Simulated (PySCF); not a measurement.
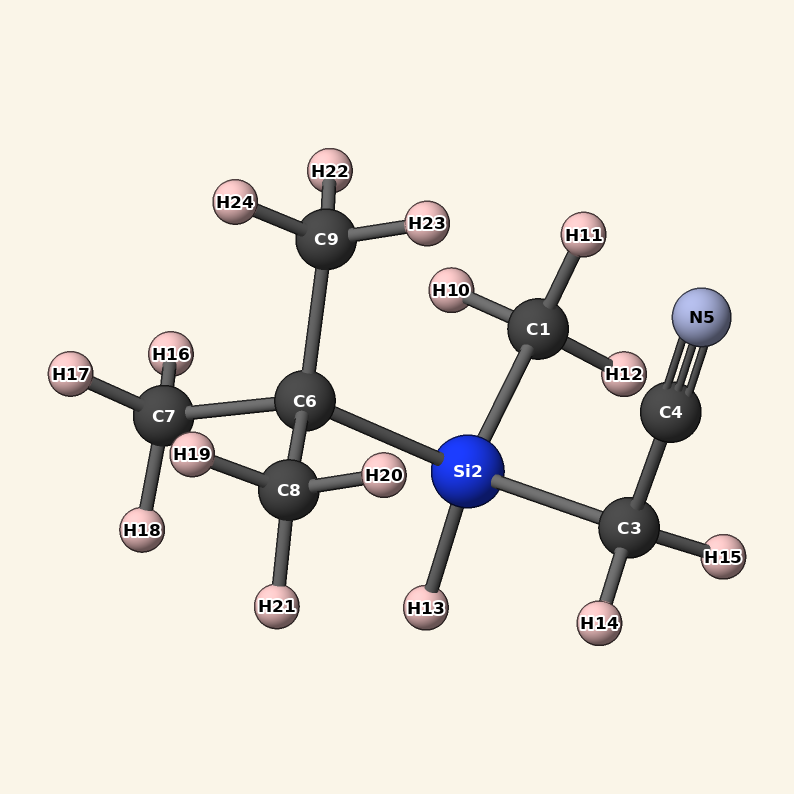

The questions are on isotropic NMR shieldings of the H atoms. Computed geometry: GFN2-xTB optimisation. No frequency run is at hand to confirm it as a minimum. Method: GIAO PBE0/pcSseg-1 NMR shielding, non-relativistic, gas phase (PySCF 2.14.0).

### Which H atom is the most shielded (lowest chemical shift)?

H12 (31.63 ppm).

### Which H atom is the least shielded (highest chemical shift)?

H13 (27.57 ppm).

### How wide is the range of H shifts?

4.06 ppm.

List the isotropic NMR shieldings of the H atoms.

```tsv
atom	σ (ppm)
H10	31.48
H11	31.03
H12	31.63
H13	27.57
H14	30.05
H15	30.30
H16	30.60
H17	30.86
H18	30.68
H19	30.79
H20	30.22
H21	30.66
H22	30.73
H23	29.64
H24	30.93
```

The geometry is semi-empirical. Around Si such bond lengths and angles can be off by a tenth of an ångström or more and by several degrees, and values that hang on the shape move with them.

The PBE0/pcSseg-1 NMR shielding run behind this (24 atoms in its input) took 1.8 min of wall time on one thread of Arm Neoverse N1, with a peak memory of 1.1 GiB. The host was shared, so the time is rough.
